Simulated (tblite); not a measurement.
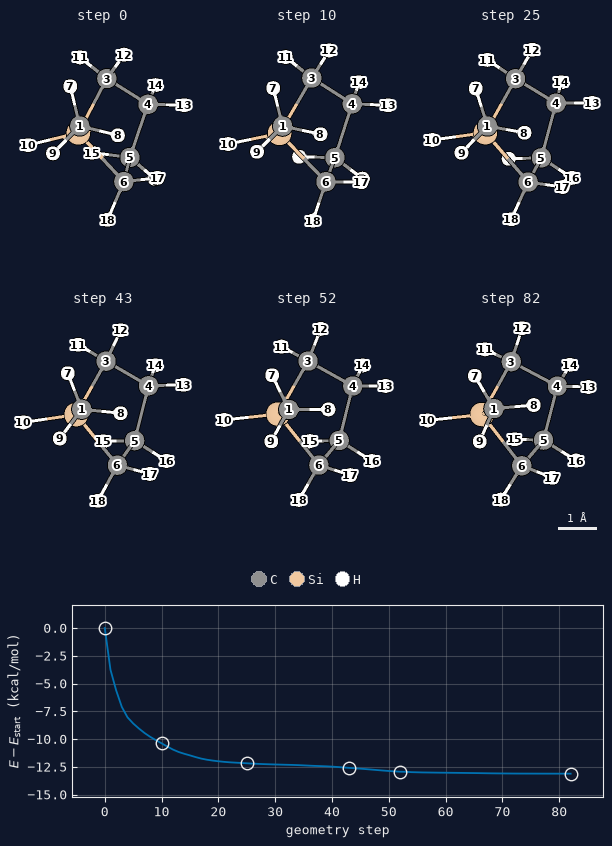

Frames of a relaxation of C5H12Si, marked on the history of the run. The picture is a ball-and-stick view, seen from a free direction.

Method: GFN2-xTB geometry optimisation, gas phase (tblite). 

What happens along the run?

Answer. The energy falls by 13.1 kcal/mol in 82 geometry steps. An H atom moves most after the best rigid fit: 0.57 Å. By element the largest moves are H 0.57 Å, C 0.30 Å, Si 0.13 Å. Near-neighbour distances that change, for instance: C–Si 1.847 → 1.899 Å, C–Si 1.862 → 1.910 Å, C–H 1.122 → 1.085 Å, C–Si 1.884 → 1.909 Å. Among the angles between lasting bonds that change: Si–C–H 104.9° → 115.0°, Si–C–C 95.2° → 104.1°, H–C–H 115.3° → 106.9°. Among other motions, torsion angles change about C–Si by about 25°, C–Si by about 20°, C–C by about 20°. From step 0 to 10: an H atom moves most (0.17 Å), energy −10.4 kcal/mol. From step 10 to 25: H atoms move most (0.20 Å), energy −1.80 kcal/mol. From step 25 to 43: an H atom moves most (0.18 Å), energy −0.42 kcal/mol. From step 43 to 52: an H atom moves most (0.21 Å), energy −0.34 kcal/mol. From step 52 to 82: an H atom moves most (0.12 Å), energy −0.18 kcal/mol.

| step | E − E(0), kcal/mol |
| --- | --- |
| 0 | 0.00 |
| 1 | -3.75 |
| 2 | -5.61 |
| 3 | -7.10 |
| 4 | -8.04 |
| 5 | -8.59 |
| 6 | -9.05 |
| 7 | -9.45 |
| 8 | -9.80 |
| 9 | -10.10 |
| 10 | -10.38 |
| 14 | -11.33 |
| 18 | -11.86 |
| 21 | -12.05 |
| 25 | -12.18 |
| 29 | -12.27 |
| 33 | -12.33 |
| 37 | -12.42 |
| 40 | -12.48 |
| 44 | -12.63 |
| 48 | -12.79 |
| 52 | -12.94 |
| 55 | -12.99 |
| 59 | -13.03 |
| 63 | -13.05 |
| 67 | -13.08 |
| 71 | -13.10 |
| 74 | -13.11 |
| 78 | -13.11 |
| 82 | -13.12 |

The GFN2-xTB geometry optimisation behind this (18 atoms in its input) took 0.5 s on one thread of Intel Xeon Platinum 8488C, with a peak memory of 0.18 GiB. The host was shared, so the time is rough.
